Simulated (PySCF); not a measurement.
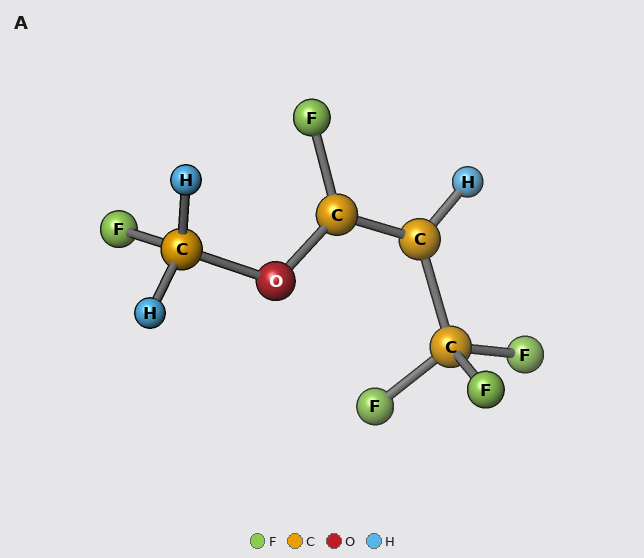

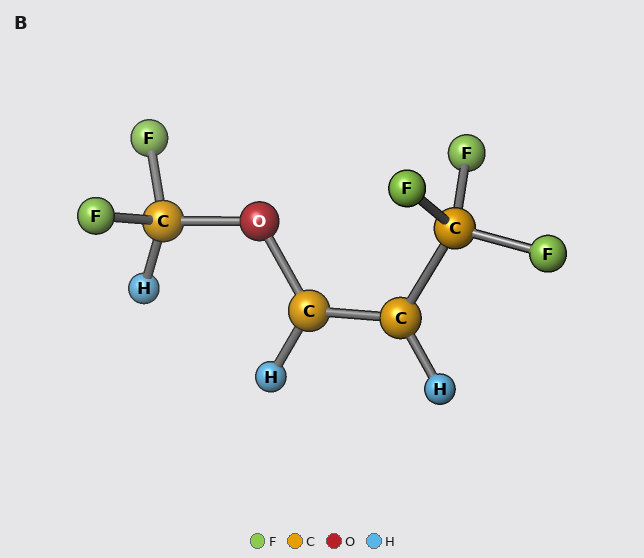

2 stationary structures of one formula. Geometries: GFN2-xTB. Electronic energies: PBE0/def2-SVPD (PySCF 2.14.0), without zero-point energy. No frequency run is at hand to confirm each as a minimum. Each is one conformer, not always the lowest.

> How are they related?

They are constitutional isomers of C4H3F5O: A `FCO/C(F)=C\C(F)(F)F`, B `FC(F)O/C=C\C(F)(F)F`.

> Rank them by energy, lowest first.

B is lowest; A lies 22.0 kJ/mol above it.

Timing: of two timed runs behind this (TDDFT PBE0/def2-SVPD; inputs of 13 atoms), the shorter took 1.8 min of wall time and the longer 1.9 min, on one thread of Arm Neoverse N1. The hosts were shared with other jobs.
